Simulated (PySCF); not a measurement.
## C$_{4}$H$_{3}$F$_{4}$O$_{2}$ (charge −1): NMR shielding calculation

- system: C$_{4}$H$_{3}$F$_{4}$O$_{2}$, charge −1
- method: GIAO revPBE/pcSseg-1 NMR shielding, non-relativistic, gas phase (PySCF 2.14.0)

The geometry comes from this level: GFN2-xTB. It belongs to a series of runs on one base structure; here: revPBE/pcSseg-1; grid level 1; aux def2-qzvpp-jkfit. Figures and captions count atoms from 1; the log counts them from 0 in places.

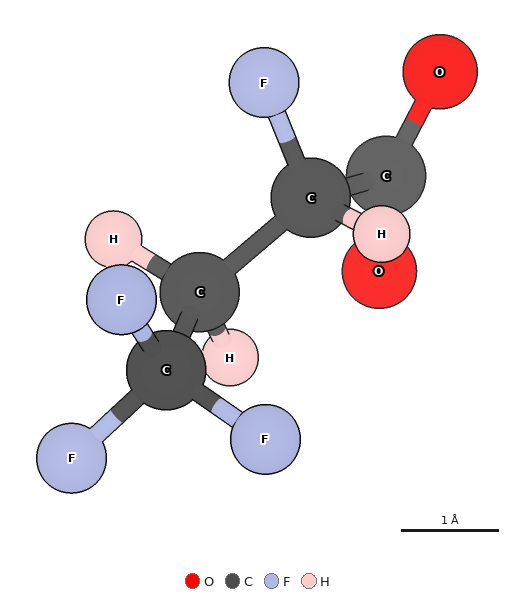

Fig. 1: The input geometry (ball-and-stick view, seen at a tilt). Bond lengths as drawn: C–C 1.50 to 1.64 Å, C–F 1.35 to 1.39 Å, C–H 1.09 to 1.10 Å and C–O 1.22 to 1.23 Å.

**Input**
```
{"job": {"kind": "nmr", "xc": "revPBE", "basis": "pcSseg-1", "pop": true, "scf": {"aux": "def2-qzvpp-jkfit"}, "grid": 1}, "charge": -1, "multiplicity": 1}
O     -3.134750    -0.009993     0.542392
C     -2.081673     0.547398     0.277760
O     -1.814535     1.710487    -0.027558
C     -0.742588    -0.392813     0.386348
F     -1.013311    -1.721898     0.090332
C      0.330269     0.134202    -0.555086
C      1.740553    -0.135812    -0.108508
F      2.065947    -1.441486    -0.062808
F      2.031415     0.354232     1.109841
F      2.658584     0.421281    -0.942624
H     -0.407980    -0.375638     1.431539
H      0.170932     1.218353    -0.615559
H      0.192749    -0.307826    -1.543797
```

The first line tells a small driver script what to run in PySCF; the rest is the geometry in Å.

Machine: 1 CPU thread, shared host.

Launch command:
```bash
OMP_NUM_THREADS=1 python <driver script> task.json out
```

**What the program printed**
```
final grid: 59696 points
cycle   1  E = -703.4730706646  dE =  1.556e+00  |g| = 1.505e+00  |ddm| = 3.275e+00
cycle   2  E = -696.8319623343  dE =  6.641e+00  |g| = 4.942e+00  |ddm| = 9.104e+00
cycle   3  E = -703.6534998545  dE = -6.822e+00  |g| = 1.038e+00  |ddm| = 8.864e+00
cycle   4  E = -703.8484049811  dE = -1.949e-01  |g| = 2.929e-01  |ddm| = 1.342e+00
cycle   5  E = -703.8461141204  dE =  2.291e-03  |g| = 3.015e-01  |ddm| = 4.009e-01
cycle   6  E = -703.8620720662  dE = -1.596e-02  |g| = 7.517e-02  |ddm| = 2.672e-01
cycle   7  E = -703.8630515598  dE = -9.795e-04  |g| = 2.747e-02  |ddm| = 7.690e-02
cycle   8  E = -703.8631763180  dE = -1.248e-04  |g| = 5.562e-03  |ddm| = 2.686e-02
cycle   9  E = -703.8631824345  dE = -6.117e-06  |g| = 1.420e-03  |ddm| = 6.634e-03
cycle  10  E = -703.8631827886  dE = -3.541e-07  |g| = 6.407e-04  |ddm| = 1.539e-03
cycle  11  E = -703.8631828626  dE = -7.396e-08  |g| = 1.924e-04  |ddm| = 5.854e-04
cycle  12  E = -703.8631828696  dE = -7.010e-09  |g| = 3.385e-05  |ddm| = 1.699e-04
cycle  13  E = -703.8631828697  dE = -1.619e-10  |g| = 1.131e-05  |ddm| = 2.756e-05
converged SCF energy = -703.8631828697

GIAO shielding tensors (ppm)
atom      isotropic    diamagn.    paramagn.     s11        s22        s33       span
  0 O       24.865     400.980    -376.115   -185.615    -44.018    304.228    489.843
  1 C       23.883     244.951    -221.068    -64.974     47.356     89.267    154.241
  2 O       28.077     407.977    -379.900   -158.176     -9.566    251.972    410.148
  3 C       87.018     246.885    -159.867     46.181     78.066    136.807     90.626
  4 F      369.349     474.637    -105.288    312.387    390.940    404.721     92.335
  5 C      136.882     252.258    -115.376    124.859    131.036    154.750     29.890
  6 C       38.860     244.111    -205.251     30.067     36.876     49.635     19.568
  7 F      239.399     475.220    -235.821    150.407    240.479    327.311    176.904
  8 F      250.759     475.901    -225.142    163.153    252.499    336.626    173.473
  9 F      235.016     473.013    -237.997    140.670    227.438    336.939    196.269
 10 H       27.004      32.185      -5.180     24.416     27.219     29.379      4.963
 11 H       26.618      30.561      -3.943     20.551     26.127     33.177     12.626
 12 H       29.788      31.444      -1.656     27.162     30.383     31.820      4.658
```

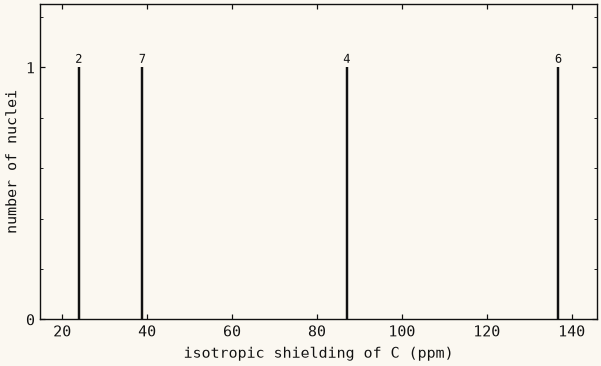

Fig. 2: Isotropic shieldings of the carbon nuclei in this fixed geometry, labelled by atom number; shielding grows to the right, so chemical shift grows to the left. The least shielded is C2 (23.9 ppm), the most shielded C6 (136.9 ppm).

**Key numbers**

```json
{"quantity": "outcome", "value": "converged"}
{"quantity": "total energy", "value": "−703.863183 hartree"}
{"quantity": "HOMO", "value": "−0.04 eV"}
{"quantity": "LUMO", "value": "5.07 eV"}
{"quantity": "isotropic shielding, O", "value": "24.9 to 28.1 ppm"}
{"quantity": "isotropic shielding, C", "value": "23.9 to 136.9 ppm"}
{"quantity": "isotropic shielding, F", "value": "235.0 to 369.3 ppm"}
{"quantity": "isotropic shielding, H", "value": "26.6 to 29.8 ppm"}
{"quantity": "wall time", "value": "25 s"}
{"quantity": "peak memory", "value": "0.73 GiB"}
```

**Remarks**

Settings chosen away from the usual ones: revPBE/pcSseg-1; grid level 1; aux def2-qzvpp-jkfit.

Hardware: one thread of Arm Neoverse V1. The machine was shared with other jobs.
